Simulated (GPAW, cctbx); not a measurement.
# How far are the atoms of SrCd3O4 from free atoms?

Question: by how much does bonding change the structure factors of SrCd3O4?

The cell is our own: ordered rocksalt alloy in the eight-atom cube, 3 of 4 Sr sites given to Cd. All numbers below are calculated.

**1. Find the equilibrium geometry**

The density hangs on the geometry, so cell and atoms are relaxed first, with the symmetry held. The cutoff is set higher than for the density because stress converges slowly with plane waves.

Settings: GPAW 26.7.0, PBE, 900 eV, 4×4×4 k-points, Fermi–Dirac width 0.02 eV, BFGS to 0.02 eV/Å.

```text
cell
1.0
     4.885000000    0.000000000    0.000000000
     0.000000000    4.885000000    0.000000000
     0.000000000    0.000000000    4.885000000
Cd O Sr
3 4 1
Direct
0.000000000 0.000000000 0.500000000
0.000000000 0.500000000 0.000000000
0.500000000 0.000000000 0.000000000
0.500000000 0.000000000 0.500000000
0.500000000 0.500000000 0.000000000
0.000000000 0.000000000 0.000000000
0.000000000 0.500000000 0.500000000
0.500000000 0.500000000 0.500000000
```

```console
$ OMP_NUM_THREADS=1 mpirun -n 4 gpaw python run.py > gpaw.log
```

```text
BFGS:    0      -36.589707        0.027145
BFGS:    1      -36.589733        0.026005
BFGS:    2      -36.589973        0.006960
cell  4.8794 4.8794 4.8794  90.00 90.00 90.00
volume 116.169 A^3, largest force 0.000 eV/A, largest stress 0.08 GPa
```

After 2 steps the volume has changed by -0.3 % and the energy by 0.000 eV; the largest stress left is 0.08 GPa. It took 83 s on 4 cores of Arm Neoverse N1 (shared host), peak memory 1 GiB.

Relaxed structure: Pm-3m (no. 221), a = 4.8794 Å, b = 4.8794 Å, c = 4.8794 Å, α = 90.00°, β = 90.00°, γ = 90.00°.

| atom | mult. | x | y | z |
| --- | --- | --- | --- | --- |
| Cd1 | 3 | 0 | 0 | 1/2 |
| Sr1 | 1 | 1/2 | 1/2 | 1/2 |
| O1 | 3 | 1/2 | 0 | 1/2 |
| O2 | 1 | 0 | 0 | 0 |

**2. Density and charge transfer**

X-rays see the whole electron density, so the PAW density is rebuilt with its core regions. Subtracting spherical free atoms from the same code cancels the cores and leaves the deformation density Δρ, the part due to bonding.

Settings: PBE, 600 eV, 5×5×5 k-points, Fermi–Dirac width 0.02 eV; primitive cell of 8 atoms.

```console
$ OMP_NUM_THREADS=1 mpirun -n 4 gpaw python run.py > gpaw.log
```

```text
|iter:   1|       0s |  -44.387425 | -0.24 |       |
|iter:   2|       2s |  -41.989934 | -1.48 | -0.93 |
|iter:   3|       3s |  -36.448140 | -0.46 | -0.99 |
...
|iter:   9|      13s |  -36.246815c| -6.23 | -3.63 |
|iter:  10|      14s |  -36.246815c| -7.38 | -4.38c|
|iter:  11|      15s |  -36.246815c| -7.65c| -4.90c|
```

```text
grid (56, 56, 56)  electrons 214.000  moved by bonding 2.339 e
deformation density beyond 0.5 A of the nuclei: max 0.303, min -0.089 e/A^3
atom        x       y       z   Voronoi charge  moment
Cd1    0.0000  0.0000  0.5000      0.542       0.00
Cd2    0.0000  0.5000  0.0000      0.542       0.00
Cd3    0.5000  0.0000  0.0000      0.542       0.00
Sr4    0.5000  0.5000  0.5000      0.025       0.00
O 5    0.5000  0.0000  0.5000     -0.426       0.00
O 6    0.5000  0.5000  0.0000     -0.426       0.00
O 7    0.0000  0.0000  0.0000     -0.373       0.00
O 8    0.0000  0.5000  0.5000     -0.426       0.00
mean inner potential of superposed free atoms 19.532 V
total magnetic moment 0.000 muB
```

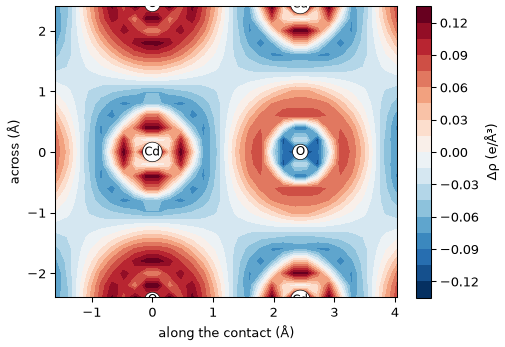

Deformation density in a plane through the shortest contact of the Cd atom at the origin; red gains electrons, blue loses them.

O gains most (-0.41 e) and Cd loses most (+0.54 e), in averages over each element's sites; O is the most electronegative element, but the order of the others doesn't follow electronegativity. Such charges fall far short of formal ones, since overlapping free atoms already put density on their neighbours. Along the shortest contact from the Cd atom at the map's origin, Cd–O at 2.44 Å, Δρ is -0.01 e/Å³ at the midpoint; the highest value on the line, +0.15, lies at the edge of the range, 0.5 Å from Cd, and is an atomic rather than a bond feature: little piles up between the atoms. At the midpoints of other shortest contacts it is +0.04 (Sr–O, 2.44 Å) e/Å³. Point values carry grid noise of about 0.01 e/Å³. The run needed 11 iterations, 27 s.

**3. Structure factors**

The Fourier components of Δρ, added to those of the free atoms, give the static X-ray structure factors; the Mott–Bethe relation turns them into the Fourier components V of the potential that fast electrons feel.

```text
static structure factors of the conventional cell: F in electrons, V (Mott-Bethe) in volts
   h  k  l      d  |F| table  |F| free   |F| DFT   change   |V| free  |V| DFT  change %
   0  1  0  4.8794    10.330    10.298     9.834   -0.464     0.280    0.156    -44.5
   0  1  1  3.4503     9.841     9.818     9.556   -0.262     0.085    0.209    144.0
   1  1  1  2.8171   127.779   127.856   126.480   -1.376     6.934    7.365      6.2
   0  2  0  2.4397   167.855   167.550   168.746    1.195    10.908   10.628     -2.6
   0  2  1  2.1821     8.455     8.414     8.411   -0.003     0.298    0.299      0.2
   1  2  1  1.9920     8.113     8.064     8.206    0.142     0.303    0.281     -7.3
   0  2  2  1.7251   144.547   144.337   144.738    0.401     8.180    8.133     -0.6
   1  2  2  1.6265     7.268     7.215     7.367    0.152     0.291    0.275     -5.5
   0  3  0  1.6265     7.268     7.215     7.125   -0.090     0.291    0.300      3.2
   0  3  1  1.5430     7.025     6.976     6.996    0.020     0.284    0.282     -0.7
   1  3  1  1.4712   103.682   103.610   103.904    0.294     3.962    3.936     -0.6
   2  2  2  1.4086   129.137   129.081   129.178    0.096     6.647    6.640     -0.1
   0  3  2  1.3533     6.376     6.351     6.351    0.000     0.264    0.264     -0.0
   1  3  2  1.3041     6.184     6.169     6.244    0.076     0.257    0.252     -2.0
```

The largest X-ray change is -1.38 e on 111, 1.1 % of |F|. For electrons V goes as (Z − F)/g², so a change of F counts against Z − F, which is small at low angle and wherever the atoms' terms cancel: |V| of 010 moves by -44.5 % (0.28 to 0.16 V) against -4.5 % in |F|. The tabulated Hartree–Fock atoms differ from the free DFT atoms by up to 0.30 e, so the choice of reference atom matters too.

**4. Answer**

Bonding moves 2.34 e in the primitive cell of SrCd3O4 and changes the structure factors of the conventional cell in the table above by at most 1.38 e (111, 1.1 %), and among reflections above 2 % of the strongest by up to 4.5 % (010). The shortest bond, Cd–O, has Δρ = -0.01 e/Å³ at its midpoint. Limits: static density, frozen cores, no spin–orbit coupling.

[Outputs are excerpts: Python notices, other lines and further rows are left out; steps that failed or that the build refused (PBEsol, TPSS) are not shown.]

[Logs are printed without paths, hosts, clocks, repeated set-up lines and the standing remarks that a program may print on its own settings, such as how far it seeks lower states.]
